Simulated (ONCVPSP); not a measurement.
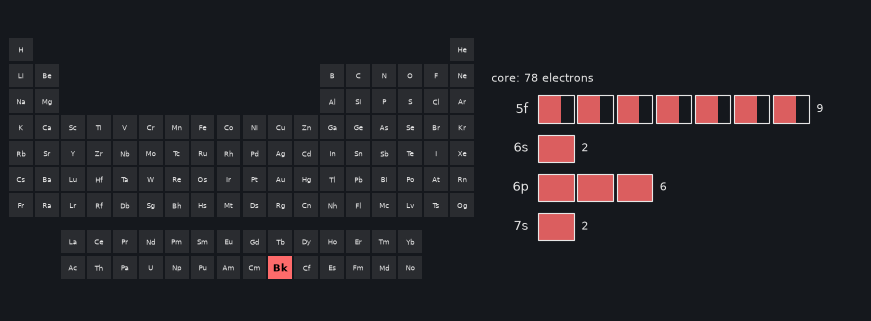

*Left, the place of berkelium in the periodic table; right, the valence shells of the reference configuration: a box for each of the 2l + 1 orbitals, shaded by the share of the shell that is filled, with the electron count at the right.*

## Pseudopotential generation for Bk

- system: berkelium (Bk, Z = 97), core [Xe] 4f14 5d10, reference valence 5f9 6s2 6p6 7s2, valence charge 19.
- method: ONCV potential, PBE, scalar-relativistic, made with ONCVPSP 4.0.1

### Key numbers

- outcome: generated, with a ghost state
- cutoffs needed: 52 Ha and 58 Ha (the cutoffs at which the residual kinetic energy of the hardest occupied pseudo-wave falls to 1 and 0.1 mHa per electron)
- ghost test: GHOST(-) flagged for s at -346.7 eV, p at -118.3 eV; GHOST(+) flagged for d at 43.9 eV
- configuration tests: 1 of 4 tests not solved
- rms error of d²Exc/dni dnj: 4.31 mHa without and 3.02 mHa with the model core
- largest excitation error among the tests solved: -64 meV (all-electron minus pseudo) for 5f9 6s2 6p5 7s2
- range over which the phases arctan(r R′/R) at the test radius agree within 0.05 rad (a looser test near the poles than one of phase shifts): s: up to about 4.9 Ha; p: over the whole range computed; d: over the whole range computed; f: over the whole range computed
- hardware: 1 CPU thread, shared host
- wall time: 4.5 s

### Notes

The potential has a bound ghost state, so it can't be used as it stands. Warnings of the program, in the generation or the tests: wellstate: moderately localized bound state found for n= 6 l= 2; psatom: WARNING lschvkbb convergence error n,l,iter= 4 3 5.

### Input
```
# ATOM AND REFERENCE CONFIGURATION
# atsym  z   nc   nv     iexc    psfile
  Bk 97.00   13    4        4      upf
#
#   n    l    f
    1    0    2.00
    2    0    2.00
    2    1    6.00
    3    0    2.00
    3    1    6.00
    3    2   10.00
    4    0    2.00
    4    1    6.00
    4    2   10.00
    4    3   14.00
    5    0    2.00
    5    1    6.00
    5    2   10.00
    5    3    9.00
    6    0    2.00
    6    1    6.00
    7    0    2.00
#
# PSEUDOPOTENTIAL AND OPTIMIZATION
# lmax
    3
#
#   l,   rc,      ep,       ncon, nbas, qcut
    0    2.15    0.00    4    7    5.60
    1    2.15    0.00    3    6    5.40
    2    2.30    0.03    3    6    4.20
    3    1.35    0.00    3    7   11.00
#
# LOCAL POTENTIAL
# lloc, lpopt,  rc(5),   dvloc0
    4    5    1.00    0.00
#
# VANDERBILT-KLEINMAN-BYLANDER PROJECTORs
# l, nproj, debl
    0    2    2.80
    1    2    1.00
    2    2    2.20
    3    2    3.90
#
# MODEL CORE CHARGE
# icmod, fcfact, rcfact
    3    3.25    1.05
#
# LOG DERIVATIVE ANALYSIS
# epsh1, epsh2, depsh
   -4.00    5.00    0.02
#
# OUTPUT GRID
# rlmax, drl
    6.00    0.01
#
# TEST CONFIGURATIONS
# ncnf
    4
# nvcnf
#   n    l    f
    4
    5    3    9.00
    6    0    2.00
    6    1    6.00
    7    0    1.00
#
    4
    5    3    9.00
    6    0    2.00
    6    1    6.00
    7    0    0.00
#
    4
    5    3    8.00
    6    0    2.00
    6    1    6.00
    7    0    0.00
#
    4
    5    3    9.00
    6    0    2.00
    6    1    5.00
    7    0    2.00
#
```

Launched with:
```bash
oncvpsp.x < Bk.dat > Bk.out
```

### Output (extracts)
```
ONCVPSP  (Optimized Norm-Conservinng Vanderbilt PSeudopotential)
scalar-relativistic version 4.0.1

#   n    l    f        energy (Ha)
    1    0    2.00    -4.8645858E+03
    2    0    2.00    -9.2840977E+02
    2    1    6.00    -7.5479109E+02
    3    0    2.00    -2.3831511E+02
    3    1    6.00    -1.9077142E+02
    3    2   10.00    -1.5315464E+02
    4    0    2.00    -6.2551322E+01
    4    1    6.00    -4.7073531E+01
    4    2   10.00    -3.2757909E+01
    4    3   14.00    -1.8006729E+01
    5    0    2.00    -1.4174250E+01
    5    1    6.00    -9.2734779E+00
    5    2   10.00    -4.4606916E+00
    5    3    9.00    -1.3144074E-01
    6    0    2.00    -2.0012218E+00
    6    1    6.00    -8.7225414E-01
    7    0    2.00    -1.4471630E-01

Reference configufation results
  iterations    33
  all-electron total energy (Ha)   -3.20774464D+04

Begin loop to  construct optimized pseudo wave functions
and semi-local pseudopoentials for all angular momenta

Calculating optimized projector #   1

 for l=   0

    Fraction of norm inside rc  0.958521
    Optimizing pswf for qcut=   5.61 a_B^-1,  ecut=  15.72 Ha
    Residual kinetic energy error=  6.76D-06 Ha

    Energy error per electron        Cutoff
         Ha          eV             Ha
         0.01000     0.27211        8.63
         0.00100     0.02721       11.46
         0.00010     0.00272       13.46
         0.00001     0.00027       15.90

Calculating optimized projector #   2

 for l=   0

    Fraction of norm inside rc  0.060971
    Optimizing pswf for qcut=   5.61 a_B^-1,  ecut=  15.72 Ha
    Residual kinetic energy error=  9.00D-06 Ha

    Energy error per electron        Cutoff
         Ha          eV             Ha
         0.01000     0.27211        6.43
         0.00100     0.02721       10.63
         0.00010     0.00272       13.26
         0.00001     0.00027       16.31

   Wellstate for l =  1  n =  7
     eigenvalue =   0.1277
     asymptotic potential =   0.6277
     half-point radius =  5.8053

Calculating optimized projector #   1

 for l=   1

    Fraction of norm inside rc  0.812675
    Optimizing pswf for qcut=   5.39 a_B^-1,  ecut=  14.55 Ha
    Residual kinetic energy error=  1.49D-05 Ha

    Energy error per electron        Cutoff
         Ha          eV             Ha
         0.01000     0.27211        4.29
         0.00100     0.02721        9.76
         0.00010     0.00272       12.46
         0.00001     0.00027       19.14

Calculating optimized projector #   2

 for l=   1

    Fraction of norm inside rc  0.073503
    Optimizing pswf for qcut=   5.39 a_B^-1,  ecut=  14.55 Ha
    Residual kinetic energy error=  1.00D-05 Ha

    Energy error per electron        Cutoff
         Ha          eV             Ha
         0.01000     0.27211        3.65
         0.00100     0.02721        8.34
         0.00010     0.00272       12.10
         0.00001     0.00027       14.64

WARNING wellstate: moderately localized bound state found for n= 6 l=  2
WARNING scattering state with energy  0.05000000
WARNING will be used for the first projector

   Wellstate for l =  2  n =  6
     eigenvalue =   0.0500
     asymptotic potential =   0.5500
     half-point radius =  4.0212

   Wellstate for l =  2  n =  8
     eigenvalue =   2.2500
     asymptotic potential =   2.7500
     half-point radius =  4.2092

Calculating optimized projector #   1

 for l=   2

    Fraction of norm inside rc  0.444608
    Optimizing pswf for qcut=   4.20 a_B^-1,  ecut=   8.81 Ha
    Residual kinetic energy error=  1.19D-05 Ha

    Energy error per electron        Cutoff
         Ha          eV             Ha
         0.01000     0.27211        4.38
         0.00100     0.02721        6.00
         0.00010     0.00272        7.22
         0.00001     0.00027       11.21

Calculating optimized projector #   2

 for l=   2

    Fraction of norm inside rc  0.140113
    Optimizing pswf for qcut=   4.20 a_B^-1,  ecut=   8.81 Ha
    Residual kinetic energy error=  8.89D-05 Ha

    Energy error per electron        Cutoff
         Ha          eV             Ha
         0.01000     0.27211        5.60
         0.00100     0.02721        6.73
         0.00010     0.00272        7.98
         0.00001     0.00027       30.51

   Wellstate for l =  3  n =  7
     eigenvalue =   3.7686
     asymptotic potential =   4.2686
     half-point radius =  2.8595

Calculating optimized projector #   1

 for l=   3

    Fraction of norm inside rc  0.668615
    Optimizing pswf for qcut=  11.01 a_B^-1,  ecut=  60.66 Ha
    Residual kinetic energy error=  3.25D-05 Ha

    Energy error per electron        Cutoff
         Ha          eV             Ha
         0.01000     0.27211       44.38
         0.00100     0.02721       51.58
         0.00010     0.00272       57.83
         0.00001     0.00027      120.38

Calculating optimized projector #   2

 for l=   3

    Fraction of norm inside rc  0.081454
    Optimizing pswf for qcut=  11.01 a_B^-1,  ecut=  60.66 Ha
    Residual kinetic energy error=  1.07D-04 Ha

    Energy error per electron        Cutoff
         Ha          eV             Ha
         0.01000     0.27211       45.29
         0.00100     0.02721       53.74
         0.00010     0.00272       61.15
         0.00001     0.00027      139.06

Construct Vanderbilt / Kleinmman-Bylander projectors

B matrix Hermiticity error, ll=   0
   1   2    1.9500E-04

  Orthonormal projector coefficients  1.8211E+01  1.4636E+00

B matrix Hermiticity error, ll=   1
   1   2    9.4525E-05

  Orthonormal projector coefficients  1.2909E+01  8.9094E-01

B matrix Hermiticity error, ll=   2
   1   2   -1.8014E-04

  Orthonormal projector coefficients  8.2340E+00  5.8190E-01

B matrix Hermiticity error, ll=   3
   1   2   -8.0795E-04

  Orthonormal projector coefficients -6.7369E+00 -2.9039E+00

Model core correction analysis
  based on d2Exc/dn_idn_j

d2excae - all-electron derivatives

   -1.484728D-02   -1.471137D-02   -1.111466D-02   -2.117397D-03
   -1.471122D-02   -2.171442D-02   -1.697877D-02   -1.200437D-03
   -1.111448D-02   -1.697871D-02   -1.943825D-02   -3.205962D-03
   -2.116927D-03   -1.200173D-03   -3.204887D-03   -2.534531D-02

d2excps - pseudofunction derivatives with no core correction

   -2.623682D-02   -2.273317D-02   -1.508180D-02   -2.685340D-03
   -2.273320D-02   -2.408290D-02   -1.784137D-02   -1.444545D-03
   -1.508174D-02   -1.784125D-02   -1.944021D-02   -3.331097D-03
   -2.684895D-03   -1.444132D-03   -3.330019D-03   -2.537979D-02

rms 2nd derivative error    4.314184E-03

rmatch, rhocmatch    0.9979   13.1026

Teter function model core charge with specified parameters

d2excps - pseudofunction derivatives with core correction

   -2.269343D-02   -2.031159D-02   -1.437770D-02   -2.482115D-03
   -2.031156D-02   -2.186733D-02   -1.739065D-02   -1.255104D-03
   -1.437759D-02   -1.739060D-02   -1.937664D-02   -3.286097D-03
   -2.481657D-03   -1.254840D-03   -3.285019D-03   -2.536407D-02

rms 2nd derivative error    3.023195E-03

Pseudoatom total energy -110.810803

Diagnostic tests using Vanderbilt-Kleinman-Bylander pseudopotentials
  1 or more projectors used as specified by nproj input data

   l    rcore       rmatch      e in        delta e   norm test  slope test

   0   2.1588802   2.2244285  -2.0012218   0.0000016   1.0001837   1.0001750
   0   2.1588802   2.2244285  -0.1447163   0.0000016   1.0000285   1.0000232

   1   2.1588802   2.2244285  -0.8722541   0.0000171   1.0001266   1.0001539
   1   2.1588802   2.2244285   0.1277459   0.0000004   1.0002525   1.0002525

   2   2.3057188   2.3757254   0.0500000   0.0000201   1.0000566   1.0000566
   2   2.3057188   2.3757254   2.2500000   0.0000342   1.0000509   1.0000509

   3   1.3538983   1.3950056  -0.1314407  -0.0000836   1.0001833   1.0000309
   3   1.3538983   1.3950056   3.7685593   0.0000203   1.0008530   1.0008530

 Testing for bound ghosts
   n   l    E NL Schr. Eq   E Basis Diag.   E Cutoff

       0                      -12.739686     40.94  WARNING - GHOST(-)
   1   0       -2.001220       -2.001198     40.94
   2   0       -0.144715       -0.115101     40.94

       1                       -4.349211     33.33  WARNING - GHOST(-)
   2   1       -0.872237       -0.872218     33.33

   3   2       -0.032959       -0.015100     34.44

   4   3       -0.131524       -0.126012    161.52

 Testing for highly-localized positive-energy ghosts
       l    <radius>/rc     E Basis Diag.   E Cutoff

       2        0.264396        1.613795     34.44  WARNING - GHOST(+)

Test configuration 0

   n   l     f        eae           eps        diff
   1   0  2.0000-4864.58584442
   2   0  2.0000 -928.40977133
   2   1  6.0000 -754.79109280
   3   0  2.0000 -238.31510561
   3   1  6.0000 -190.77141757
   3   2 10.0000 -153.15464491
   4   0  2.0000  -62.55132195
   4   1  6.0000  -47.07353078
   4   2 10.0000  -32.75790856
   4   3 14.0000  -18.00672902
   5   0  2.0000  -14.17424975
   5   1  6.0000   -9.27347793
   5   2 10.0000   -4.46069164
   5   3  9.0000   -0.13144074   -0.13152430   -8.36D-05
   6   0  2.0000   -2.00122181   -2.00122020    1.60D-06
   6   1  6.0000   -0.87225414   -0.87223708    1.71D-05
   7   0  2.0000   -0.14471630   -0.14471469    1.61D-06

    Total energies and differences
      AE_ref= -3.20774464D+04  AE_tst= -3.20774464D+04  dif=  0.00D+00
      PS_ref= -1.10810803D+02  PS_tst= -1.10810803D+02  dif=  5.83D-13
      PSP excitation error= -5.83D-13

Test configuration 1

   n   l     f        eae           eps        diff
   1   0  2.0000-4864.82553580
   2   0  2.0000 -928.64849534
   2   1  6.0000 -755.02983899
   3   0  2.0000 -238.55297751
   3   1  6.0000 -191.00928573
   3   2 10.0000 -153.39253749
   4   0  2.0000  -62.78932500
   4   1  6.0000  -47.31155347
   4   2 10.0000  -32.99592215
   4   3 14.0000  -18.24465272
   5   0  2.0000  -14.41235952
   5   1  6.0000   -9.51180333
   5   2 10.0000   -4.69942505
   5   3  9.0000   -0.37084121   -0.37107647   -2.35D-04
   6   0  2.0000   -2.24254103   -2.24234972    1.91D-04
   6   1  6.0000   -1.11325092   -1.11306850    1.82D-04
   7   0  1.0000   -0.33977471   -0.33975011    2.46D-05

    Total energies and differences
      AE_ref= -3.20774464D+04  AE_tst= -3.20772066D+04  dif=  2.40D-01
      PS_ref= -1.10810803D+02  PS_tst= -1.10570831D+02  dif=  2.40D-01
      PSP excitation error= -1.77D-04

Test configuration 2

   n   l     f        eae           eps        diff
   1   0  2.0000-4865.10353530
   2   0  2.0000 -928.92500109
   2   1  6.0000 -755.30637056
   3   0  2.0000 -238.82821329
   3   1  6.0000 -191.28451380
   3   2 10.0000 -153.66780220
   4   0  2.0000  -63.06472968
   4   1  6.0000  -47.58697931
   4   2 10.0000  -33.27133011
   4   3 14.0000  -18.51992981
   5   0  2.0000  -14.68782850
   5   1  6.0000   -9.78754103
   5   2 10.0000   -4.97565753
   5   3  9.0000   -0.64713203   -0.64760494   -4.73D-04
   6   0  2.0000   -2.52149777   -2.52108928    4.08D-04
   6   1  6.0000   -1.38999917   -1.38953678    4.62D-04

    Total energies and differences
      AE_ref= -3.20774464D+04  AE_tst= -3.20767591D+04  dif=  6.87D-01
      PS_ref= -1.10810803D+02  PS_tst= -1.10123008D+02  dif=  6.88D-01
      PSP excitation error= -4.46D-04

Test configuration 3

psatom: WARNING lschvkbb convergence error n,l,iter=   4   3   5
ea(ii),et,emin,emax -1.579755E-01 -1.737731E-01 -1.737731E-01 -1.737731E-01
run_config: WARNING for fully non-local PS atom, stg. 1
 WARNING no output for configuration 4

Test configuration 4

   n   l     f        eae           eps        diff
   1   0  2.0000-4864.98780275
   2   0  2.0000 -928.80353147
   2   1  6.0000 -755.18531613
   3   0  2.0000 -238.70141878
   3   1  6.0000 -191.15773447
   3   2 10.0000 -153.54110464
   4   0  2.0000  -62.93809212
   4   1  6.0000  -47.46046315
   4   2 10.0000  -33.14476312
   4   3 14.0000  -18.39287585
   5   0  2.0000  -14.56114255
   5   1  6.0000   -9.66193359
   5   2 10.0000   -4.85146787
   5   3  9.0000   -0.51459470   -0.51581351   -1.22D-03
   6   0  2.0000   -2.38855011   -2.38806113    4.89D-04
   6   1  5.0000   -1.24019305   -1.24112503   -9.32D-04
   7   0  2.0000   -0.39071828   -0.39055341    1.65D-04

    Total energies and differences
      AE_ref= -3.20774464D+04  AE_tst= -3.20763968D+04  dif=  1.05D+00
      PS_ref= -1.10810803D+02  PS_tst= -1.09758842D+02  dif=  1.05D+00
      PSP excitation error= -2.37D-03
```

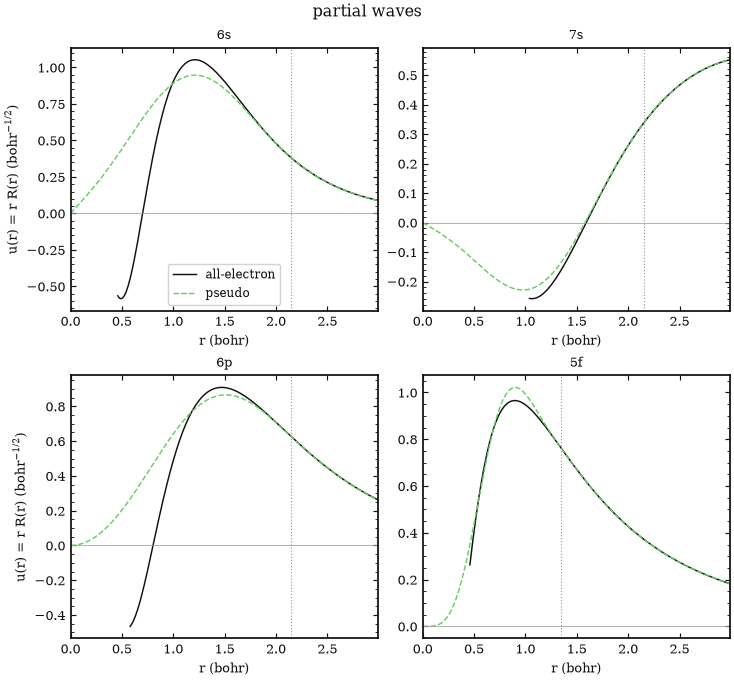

*All-electron valence functions (solid) with their pseudo partners (dashed). Dotted lines mark the matching radii. The innermost oscillations of some all-electron curves aren't drawn.*

Pseudo-waves: 6s has no node; 7s has a node at about 1.6 bohr; 6p has no node; 5f has no node. A node in 7s is expected, since a lower shell of the same l is also in the valence and the two must stay orthogonal.

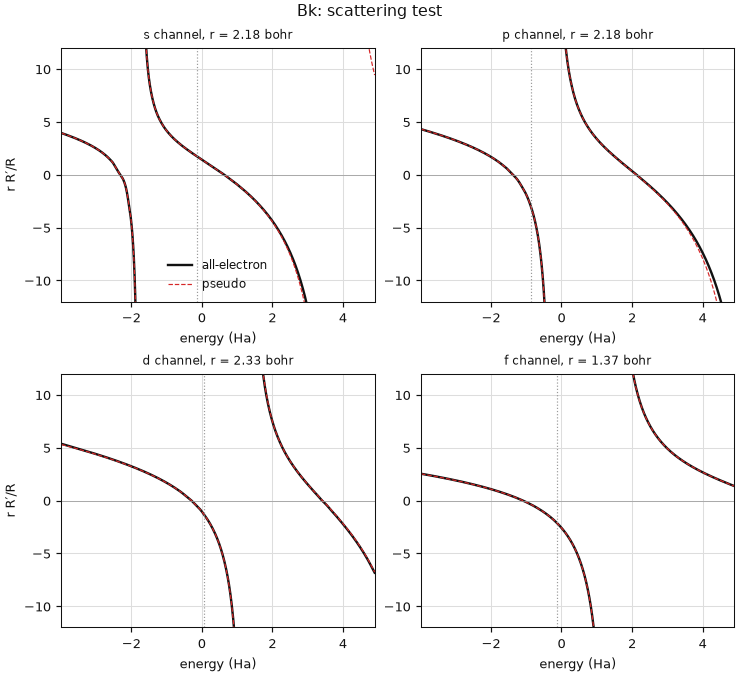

*Logarithmic derivatives r R′/R at the test radius against energy, all-electron atom (solid) and pseudo-atom (dashed). Here R(r) is the radial function. The dotted line marks the reference energy of the channel.*

- Ghost states: the plot shows none: pseudo and all-electron curves have the same branches in all channels drawn. The separate test gives: GHOST(-) flagged for s at -346.7 eV, p at -118.3 eV; GHOST(+) flagged for d at 43.9 eV. The bound ghosts lie below the range of the plot.
- Zeros of the logarithmic derivative: s: all-electron -2.3 and 0.6 Ha, pseudo -2.3 and 0.6 Ha; p: all-electron -1.4 and 2.1 Ha, pseudo -1.4 and 2.1 Ha; d: all-electron -0.3 and 3.4 Ha, pseudo -0.3 and 3.4 Ha; f: all-electron -1.1 Ha, pseudo -1.1 Ha.

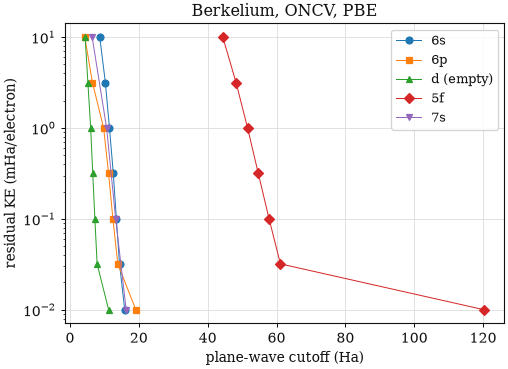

*Residual kinetic energy of the pseudo-waves (the first of each channel, and further valence shells) beyond the plane-wave cutoff, as the generator prints it.*

- Hardest wave at 1 mHa per electron: 5f, with rc = 1.35 bohr and qcut = 11 1/bohr. The optimisation minimises, but can't always remove, the kinetic energy above qcut²/2 = 60.5 Ha, and a larger rc would as a rule soften the wave at some cost in transferability.
- Cutoffs for the occupied states: 52 Ha for 1 mHa and 58 Ha for 0.1 mHa per electron. The first is set by 5f.
- Cutoffs for 1 mHa per electron: 5f: 52 Ha; 6s: 11 Ha; 7s: 11 Ha; 6p: 9.8 Ha; d (empty): 6.0 Ha. The potential isn't sound: its ghost test gives GHOST(-) flagged for s at -346.7 eV, p at -118.3 eV; GHOST(+) flagged for d at 43.9 eV.
